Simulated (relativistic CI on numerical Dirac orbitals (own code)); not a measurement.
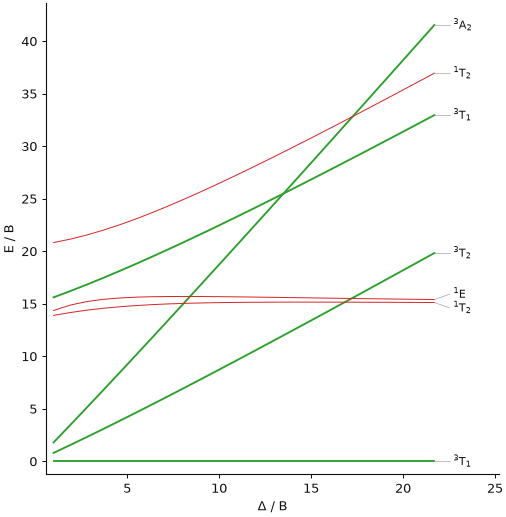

Term energies above the ground term against the cubic field splitting, with B = 680 cm⁻¹, C = 2,910 cm⁻¹. Parametric ligand-field model of a d shell (Racah B and C, crystal field, no spin-orbit coupling), computed by exact diagonalisation. Parity subscripts are left off.

**Which d count and geometry does this diagram belong to?**

d⁸ in a tetrahedral field (d² in an octahedral field gives the same diagram). The ground term is ³T₁ over the whole range. At Δ/B = 19.0 the lowest spin-allowed transitions from ³T₁ go to ³T₂ at 11,700 cm⁻¹ (853 nm), ³T₁ at 20,700 cm⁻¹ (483 nm) and ³A₂ at 24,600 cm⁻¹ (406 nm).
